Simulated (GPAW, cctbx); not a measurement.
# Structure factors of SnPd₃ by PBE, LDA and r²SCAN

SnPd₃, cubic, space group Pm3̄m (No. 221), with a = 4.039 Å. The same cell was run with PBE, LDA and r²SCAN in GPAW, and the bars show how far three structure factors of the conventional cell lie from those by PBE. The geometry is the one relaxed with PBE. Core electrons are frozen as in free atoms, for r²SCAN as in those by PBE.

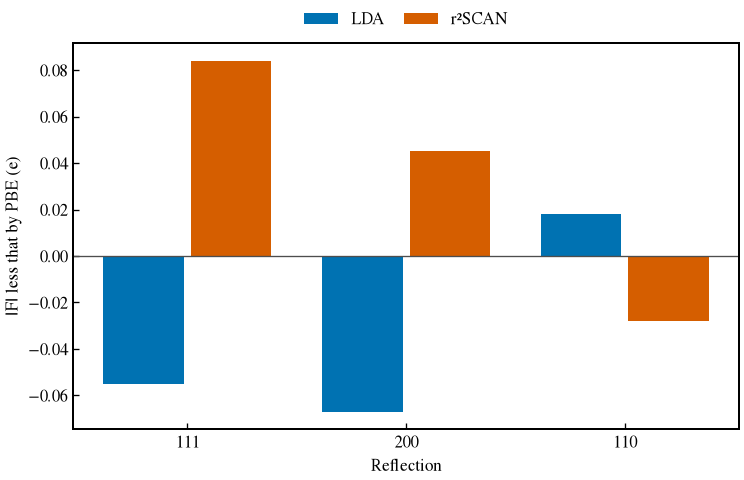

| functional | F(111) (e) | F(200) (e) | F(110) (e) |
| --- | --- | --- | --- |
| PBE | 147.680 | 140.088 | 3.242 |
| LDA | 147.625 | 140.021 | 3.260 |
| r²SCAN | 147.764 | 140.133 | 3.214 |

The largest difference is 0.084 e, by r²SCAN on 111. For comparison, bonding itself changes |F| of 111 by −0.806 e with PBE, so the choice of functional is a small correction to it. The structure is taken as given: this run doesn't tell whether it is the form that the compound takes at room conditions.

Values given without a source come from calculations.

Measured cost of the runs behind these results (SnPd3), on shared hosts:

| program | run | level | atoms | k-mesh | cutoff | hardware | runs | wall time |
| --- | --- | --- | --- | --- | --- | --- | --- | --- |
| GPAW | SCF and density | PBE | 4 | 6×6×6 | 450 eV | 4 MPI ranks of Arm Neoverse N1 | 1 | 18 s |
| cctbx | structure factors | – | – | – | – | 1 thread of Arm Neoverse N1 | 3 | 0.45 to 0.53 s each |
| GPAW | SCF and density | LDA | 4 | 6×6×6 | 450 eV | 4 MPI ranks of Arm Neoverse N1 | 1 | 17 s |
| GPAW | SCF and density | r2SCAN | 4 | 6×6×6 | 450 eV | 4 MPI ranks of Arm Neoverse N1 | 1 | 35 s |

Each time is that of one step. Some steps read the files of earlier runs, which need not all be listed here.
